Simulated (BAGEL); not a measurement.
**GeSiH6 (SMILES [SiH3][GeH3]): HF/6-31G(d) (density fitting with qzvpp-jkfit, spherical functions)**

Aim: the energy change on altering one bond length of GeSiH6 at HF/6-31G* (density fitting with qzvpp-jkfit, spherical functions), from 2 runs. 

The calculation is run with BAGEL 1.2.2.

2 further runs of the same task are left out: 2 set aside as unsound or not needed.

### 1 Starting point

GeSiH6 has 8 atoms, charge 0, and is taken as a singlet. SMILES: `[SiH3][GeH3]`. Geometry: relaxed at PBE0-D4/def2-TZVP.

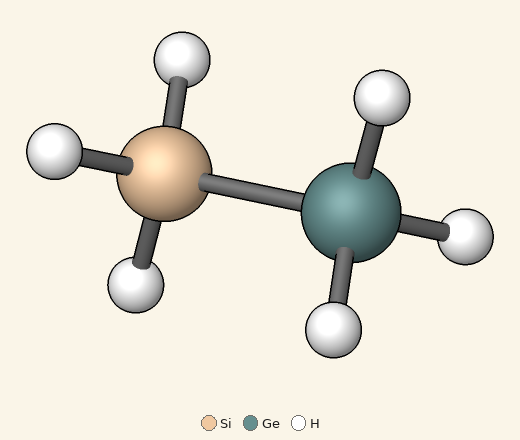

The structure, seen from a chosen angle (silicon light orange, germanium teal, hydrogen white).

### 2 The energy at HF/6-31G(d) (density fitting with qzvpp-jkfit, spherical functions)

job.json reads:

```json
{ "bagel": [

{
  "title": "molecule",
  "basis": "6-31gs.json",
  "df_basis": "qzvpp-jkfit",
  "angstrom": true,
  "geometry": [
    { "atom": "Si", "xyz": [      -0.516700,       0.386500,      -1.010200 ] },
    { "atom": "Ge", "xyz": [       0.529700,      -0.393800,       0.977400 ] },
    { "atom": "H", "xyz": [      -1.894900,       0.857200,      -0.710900 ] },
    { "atom": "H", "xyz": [      -0.590800,      -0.708400,      -2.013300 ] },
    { "atom": "H", "xyz": [       0.260800,       1.514500,      -1.587400 ] },
    { "atom": "H", "xyz": [       0.619100,       0.733600,       2.019400 ] },
    { "atom": "H", "xyz": [       1.954300,      -0.890500,       0.679100 ] },
    { "atom": "H", "xyz": [      -0.269300,      -1.556200,       1.590100 ] }
  ]
},

{
  "title": "hf"
},

{
  "title": "print",
  "file": "orbitals.molden",
  "orbitals": true
}

]}
```

The basis set 6-31G* is read from a file made from the Basis Set Exchange's data (not shown).

Launch:

```bash
BAGEL_NUM_THREADS=1 BAGEL job.json > job.out
```

Log:

```text
* using 1 threads per process

  ===============================================================
  ===============================================================

  *** Geometry ***

  { "atom" : "Si", "xyz" : [     -0.976421,      0.730379,     -1.909001 ] },
  { "atom" : "Ge", "xyz" : [      1.000988,     -0.744174,      1.847018 ] },
  { "atom" : "H", "xyz" : [     -3.580842,      1.619873,     -1.343406 ] },
  { "atom" : "H", "xyz" : [     -1.116450,     -1.338682,     -3.804586 ] },
  { "atom" : "H", "xyz" : [      0.492841,      2.861990,     -2.999751 ] },
  { "atom" : "H", "xyz" : [      1.169929,      1.386303,      3.816113 ] },
  { "atom" : "H", "xyz" : [      3.693092,     -1.682801,      1.283313 ] },
  { "atom" : "H", "xyz" : [     -0.508903,     -2.940792,      3.004854 ] },

  Number of auxiliary basis functions:      502

  Since a DF basis is specified, we compute 2- and 3-index integrals:
    o Being stored without compression. Storage requirement is 0.015 GB

  Number of basis functions:       62
  Number of electrons      :       52

    * METHOD: MOLECULE                             0.20

  *** RHF ***

  === Nuclear Repulsion ===
   172.8483541944

      * DIIS with orbital gradients will be used.

  === RHF iteration (6-31gs.json) ===
      0      -2367.42637562          0.00795513           0.05
      1      -2367.46088069          0.00234762           0.04
      2      -2367.46392287          0.00066969           0.04
      3      -2367.46404463          0.00014944           0.04
      4      -2367.46405382          0.00003893           0.04
      5      -2367.46405485          0.00000442           0.04
      6      -2367.46405488          0.00000088           0.04
      7      -2367.46405488          0.00000010           0.04
      8      -2367.46405488          0.00000003           0.04
      9      -2367.46405488          0.00000001           0.04
    * SCF iteration converged.

    * Permanent dipole moment:
           (    0.012358,    -0.008759,     0.023327) a.u.

    * METHOD: HF                                   0.60

    * METHOD: PRINT                                0.01

  ===============================================================
```

Run time: 0.99 s. Hardware: 1 thread of Arm Neoverse V2, shared host; peak memory 0.1 GiB.

### 3 The distorted shape

calc.json reads:

```json
{ "bagel": [

{
  "title": "molecule",
  "basis": "6-31gs.json",
  "df_basis": "qzvpp-jkfit",
  "angstrom": true,
  "geometry": [
    { "atom": "Si", "xyz": [      -0.905431,      -0.177473,      -0.721614 ] },
    { "atom": "Ge", "xyz": [       0.140969,      -0.957773,       1.265986 ] },
    { "atom": "H", "xyz": [      -2.283631,       0.293227,      -0.422314 ] },
    { "atom": "H", "xyz": [      -0.979531,      -1.272373,      -1.724714 ] },
    { "atom": "H", "xyz": [       0.260800,       1.514500,      -1.587400 ] },
    { "atom": "H", "xyz": [       0.230369,       0.169627,       2.307986 ] },
    { "atom": "H", "xyz": [       1.565569,      -1.454473,       0.967686 ] },
    { "atom": "H", "xyz": [      -0.658031,      -2.120173,       1.878686 ] }
  ]
},

{
  "title": "hf"
},

{
  "title": "print",
  "file": "orbitals.molden",
  "orbitals": true
}

]}
```

The basis set 6-31G* is read from a file made from the Basis Set Exchange's data (not shown).

Launch:

```bash
BAGEL_NUM_THREADS=1 BAGEL calc.json > calc.out
```

Log:

```text
* using 1 threads per process

  ===============================================================
  ===============================================================

  *** Geometry ***

  { "atom" : "Si", "xyz" : [     -1.711017,     -0.335375,     -1.363653 ] },
  { "atom" : "Ge", "xyz" : [      0.266393,     -1.809929,      2.392367 ] },
  { "atom" : "H", "xyz" : [     -4.315437,      0.554119,     -0.798058 ] },
  { "atom" : "H", "xyz" : [     -1.851045,     -2.404436,     -3.259237 ] },
  { "atom" : "H", "xyz" : [      0.492841,      2.861990,     -2.999751 ] },
  { "atom" : "H", "xyz" : [      0.435334,      0.320549,      4.361461 ] },
  { "atom" : "H", "xyz" : [      2.958497,     -2.748556,      1.828662 ] },
  { "atom" : "H", "xyz" : [     -1.243498,     -4.006546,      3.550202 ] },

  Number of auxiliary basis functions:      502

  Since a DF basis is specified, we compute 2- and 3-index integrals:
    o Being stored without compression. Storage requirement is 0.015 GB

  Number of basis functions:       62
  Number of electrons      :       52

    * METHOD: MOLECULE                             0.21

  *** RHF ***

  === Nuclear Repulsion ===
   170.2569022182

      * DIIS with orbital gradients will be used.

  === RHF iteration (6-31gs.json) ===
      0      -2367.34193235          0.00792388           0.05
      1      -2367.37830004          0.00244411           0.04
      2      -2367.38153006          0.00079180           0.04
      3      -2367.38180144          0.00017440           0.04
      4      -2367.38181100          0.00004750           0.04
      5      -2367.38181229          0.00000611           0.04
      6      -2367.38181233          0.00000131           0.04
      7      -2367.38181233          0.00000022           0.04
      8      -2367.38181233          0.00000006           0.04
      9      -2367.38181233          0.00000002           0.04
     10      -2367.38181233          0.00000001           0.04
    * SCF iteration converged.

    * Permanent dipole moment:
           (    0.258504,     0.470321,    -0.306240) a.u.

    * METHOD: HF                                   0.65

    * METHOD: PRINT                                0.01

  ===============================================================
```

Wall time 1 s (1 thread of Arm Neoverse V2, shared host); peak memory 0.1 GiB.

### 4 Outcome

Level: HF/6-31G* (density fitting with qzvpp-jkfit, spherical functions).

```
                                                          quantity           value
                                         first shape: total energy  -2367.46405 Eh
                                        first shape: dipole moment          0.07 D
                                          first shape: HOMO energy       -10.81 eV
                                          first shape: LUMO energy         3.57 eV
                                        first shape: HOMO–LUMO gap        14.38 eV
                                     distorted shape: total energy  -2367.38181 Eh
                                    distorted shape: dipole moment          1.57 D
                                      distorted shape: HOMO energy       -10.11 eV
                                      distorted shape: LUMO energy         1.83 eV
                                    distorted shape: HOMO–LUMO gap        11.93 eV
energy change with the Si1–H5 bond stretched from 1.487 to 2.230 Å        2.238 eV
```

In words: With the Si1–H5 bond stretched from 1.487 to 2.230 Å the energy rises by 2.24 eV (216 kJ/mol). The first shape isn't relaxed at this level, so the change isn't measured from a minimum.
